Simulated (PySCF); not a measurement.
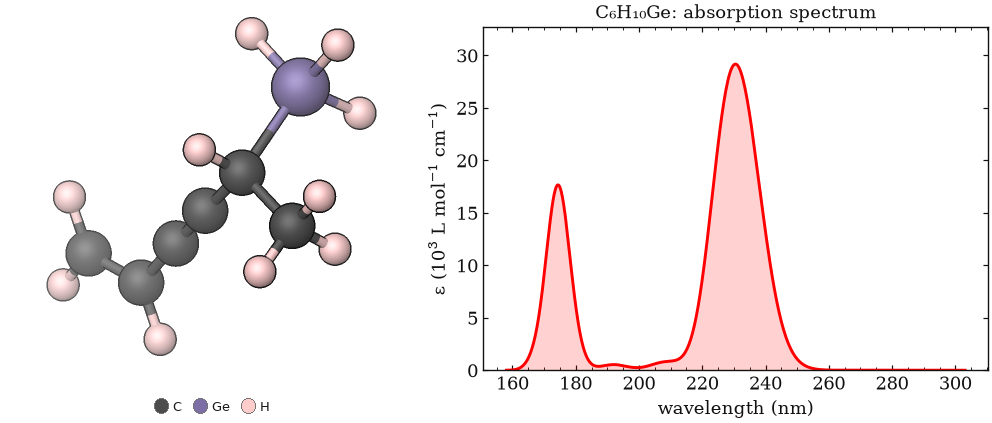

Computed absorption of C₆H₁₀Ge, SMILES C=CC#C[C@@H](C)[GeH3], singlet. Vertical TDDFT excitations, CAM-B3LYP/def2-SVPD, PySCF 2.14.0, at a GFN2-xTB geometry (no frequency check), gas phase. Only the first 8 singlet excitations are included; each is broadened by a Gaussian of 1/e half-width 0.20 eV.

**Where is the lowest singlet, and is it bright?**

S1 lies at 5.29 eV (234 nm) with f = 0.196, mixed, the largest part being HOMO → LUMO (46 %); it is bright.

**Where is the maximum of the broadened curve, and how high is it?**

At about 5.4 eV (231 nm), with ε near 29000 L mol⁻¹ cm⁻¹.

Caveats: the tight-binding geometry is rougher than a DFT one and adds to the error; core orbitals are frozen in the response.

A run of the TDDFT CAM-B3LYP/def2-SVPD calculation behind this (17 atoms in its input) needed 1.9 min of wall time on one thread of Arm Neoverse N1, with a peak memory of 1.1 GiB. The host was shared with other jobs.
